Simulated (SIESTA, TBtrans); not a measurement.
# Green-function transport: 5 atomic layers of Ge(001), Ge-terminated, between Pd(100) leads (relaxed at zero bias, lead layers held), part 3 of 3

Which level of theory is enough for the transmission of 5 atomic layers of Ge(001), Ge-terminated, between Pd(100) leads (relaxed at zero bias, lead layers held)? The current runs along the third cell vector; the first and last atoms are layers of the leads.

SIESTA 5.4.2 and TBtrans 5.4.2; PBE, numerical atomic orbitals (DZP), PseudoDojo norm-conserving files converted to PSML; other levels are named step by step (the session's first sound run).

So far, conductance (G₀): step 5 (transmission at zero bias, case PBE, DZP, periodic) 0.462. Also open channels of the lead: step 5 3.16.

In doubt: a PseudoDojo file used here is known to give poor structures and forces (step 7), which bears on pressures, cells, forces and phonons.

### 7. Transmission at zero bias, case basis SZP

This step: PBE, numerical atomic orbitals (SZP), PseudoDojo norm-conserving files converted to PSML; Hamiltonian of the periodic cell between leads' self-energies (TBtrans 5.4.2).

TBT.fdf reads:

```
TS.Voltage 0 eV
TBT.HS DEV.TSHS
%block TBT.k
  14 0 0 0.0
  0 14 0 0.0
  0 0 1 0.0
%endblock TBT.k
%block TBT.Contour.line
  from -1.02 eV to 1.02 eV
  delta 0.04 eV
  method mid-rule
%endblock TBT.Contour.line
TBT.T.Bulk true
TBT.DOS.Gf true
TBT.T.Eig 0
TBT.Elecs.Eta 0.0001 eV
%include DEV.fdf
```

Started as:

```sh
$ OMP_NUM_THREADS=1 mpirun -n 4 tbtrans TBT.fdf > szp.tbt0.out
```

The program printed:

```text
[set-up: chosen lines alone; mixer, timer, moment and ruler lines and repeats of a warning are left out throughout]
                           *  WELCOME TO TBtrans  *
reinit: Reading from file TBT.fdf
reinit: System Label: DEV
tbt: Number of transport k-points = 100
tbt: Electronic temperature (reference)             =  300.0000 K
tbt: No applied bias
tbt:           >> Electrodes <<
tbt: >> Left
tbt:   Chemical shift                               =    0.000000 eV
tbt:   Electronic temperature                       =  300.000000 K
[...]
tbt:   Electronic temperature                       =  300.000000 K
tbt:   Electrode self-energy imaginary Eta          =  0.1000E-03 eV
ts:              >> TBtrans contour <<
 Left principal cell is perfect!
 Right principal cell is perfect!
Region (15): [A]-device
  [ 9 -- 23 ]
  [ 1 -- 8 ]
  [ 9 -- 14 ]
  [ 24 -- 31 ]
  [ 17 -- 23 ]
Region (3): [TRI] device region
tbt: [memory] sum of electrode and sparse: 8.945 MB
tbt: Estimated file size of DEV.TBT.nc: 8.005 MB
[...]
Currents (ensure entire Fermi function window):
Left -> Right, V [V] / I [A]:  0.00000     V /  0.00000     A
Left -> Right, V [V] / P [W]:  0.00000     V /  0.00000     W
```

Elapsed: 2.3 min, on 4 MPI ranks of Arm Neoverse V2, shared host; peak memory 0.21 GiB.

Numbers from this step:

```yaml
transmission_at_the_fermi_level: 0.4241
open_channels_of_the_lead: 3.078
conductance: 0.4323 G₀
conductance_per_area: 2.16e14 S/m²
```

One spin. Transmission against energy, zero at the Fermi level:

| energy (eV) | transmission |
| --- | --- |
| -1.000 | 0.693 |
| -0.880 | 0.772 |
| -0.840 | 0.755 |
| -0.680 | 0.657 |
| -0.520 | 0.622 |
| -0.440 | 0.646 |
| -0.400 | 0.613 |
| -0.240 | 0.540 |
| -0.080 | 0.469 |
| 0.000 | 0.424 |
| 0.080 | 0.402 |
| 0.240 | 0.341 |
| 0.400 | 0.384 |
| 0.520 | 0.370 |
| 0.680 | 0.406 |
| 0.840 | 0.405 |
| 1.000 | 0.440 |

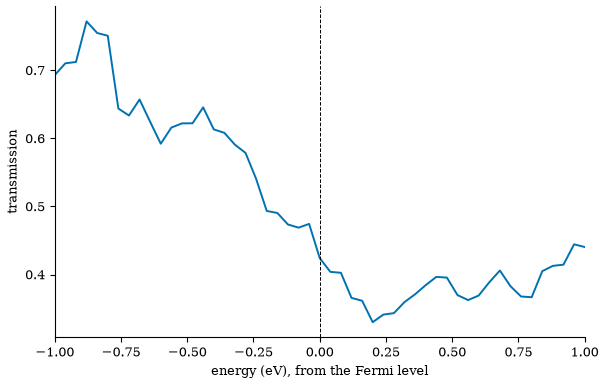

Transmission against energy.

The conductance is 0.432 G0, 6.4 % under that of the case PBE, DZP, periodic. Per area that is a resistance of 0.00463 Ω µm², or 3.98 fΩ m² once the contact resistance of the lead's 3.059 channels (thermal mean) is taken off.

### 8. Levels compared

This step: transmission of one junction over levels of basis, functional and code, with cost (SIESTA post-processed).

The levels are set side by side. They share one geometry, unless a row names other leads, so they differ by the settings that each row names.

Times from shared hosts. Ladder, by row:

| level | program | T at E_F, sum over listed spins | conductance (G0) | r.m.s. of T(E) from the first row | core-minutes, all zero-bias steps |
| --- | --- | --- | --- | --- | --- |
| PBE, DZP, periodic | TBtrans | 0.458 | 0.4619 | 0 | 58.31 |
| basis SZP | TBtrans | 0.4241 | 0.4323 | 0.04198 | 23.36 |

1e-10 stands for smaller values and for energies where a level's lead has no channel. The transmission by energy, zero at the Fermi level:

| energy (eV) | PBE, DZP, periodic | basis SZP |
| --- | --- | --- |
| -1.000 | 0.703 | 0.693 |
| -0.920 | 0.774 | 0.712 |
| -0.880 | 0.746 | 0.772 |
| -0.840 | 0.801 | 0.755 |
| -0.800 | 0.702 | 0.751 |
| -0.720 | 0.670 | 0.634 |
| -0.600 | 0.648 | 0.592 |
| -0.560 | 0.680 | 0.616 |
| -0.520 | 0.644 | 0.622 |
| -0.400 | 0.627 | 0.613 |
| -0.320 | 0.637 | 0.591 |
| -0.200 | 0.567 | 0.493 |
| -0.120 | 0.504 | 0.474 |
| 0.000 | 0.458 | 0.424 |
| 0.120 | 0.451 | 0.366 |
| 0.200 | 0.348 | 0.330 |
| 0.320 | 0.382 | 0.360 |
| 0.400 | 0.401 | 0.384 |
| 0.480 | 0.387 | 0.395 |
| 0.600 | 0.424 | 0.369 |
| 0.720 | 0.414 | 0.383 |
| 0.800 | 0.440 | 0.367 |
| 0.880 | 0.458 | 0.413 |
| 1.000 | 0.495 | 0.440 |

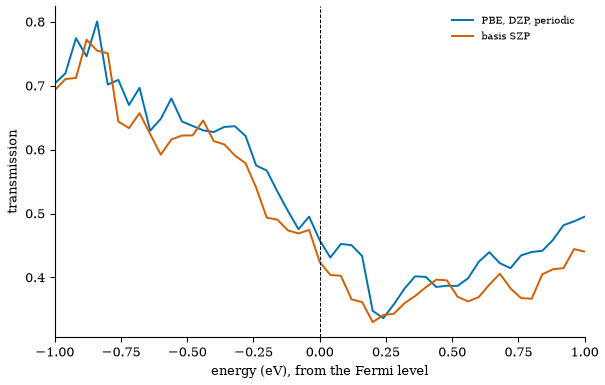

Transmission, plotted against energy.

### 9. Results

```yaml
conductance_pbe_dzp_periodic: 0.462 G₀
conductance_basis_szp: 0.432 G₀
largest_force_component_left_on_a_free_atom_in_the_relaxation_shown_at_its_settings: 0.0870 eV/Å
```

What this shows: The conductance is 0.462 G0 by PBE, DZP, periodic and spans 0.432 (basis SZP) to 0.462 G0 (PBE, DZP, periodic) over the 2 levels of the ladder counted here; side tests aren't counted. So the choice hardly matters here. In the case PBE, DZP, periodic the junction passes 14 % of what the lead's channels allow. Among rungs that give a conductance the cost spans 23 to 58 core-minutes on shared hosts, where costs within about 30 % count as alike and the number of cycles enters too; among the ladder's rungs the cheapest within 10 % of the conductance by PBE, DZP, periodic is basis SZP, a match at the Fermi level that need not hold over the whole curve. In the case basis SZP T(E) doesn't run one way near the Fermi level; it lies from 0.40 to 0.47 within 0.08 eV. The transverse mesh and the energy step were not refined, so the conductance is not shown to be converged. The barrier is strained to the lead's lattice, with one termination and registry; semilocal functionals give it too small a gap. Of the session's 8 records, 1 is not shown: repeated electrode runs and relaxations, cycles of the same form as earlier ones, some side tests of settings, or summaries that rest on unsound runs.

[Logs are printed without paths, hosts, clocks, repeated set-up lines and the standing remarks that a program may print on its own settings, such as how far it seeks lower states.]

[Hosts, paths, dates, database ids (printed as entryN), source tags and the programs' standing remarks are cut or masked in the printed files.]

[The hand estimate by Mott's formula is printed only where it lies within 25 % of the full integral.]
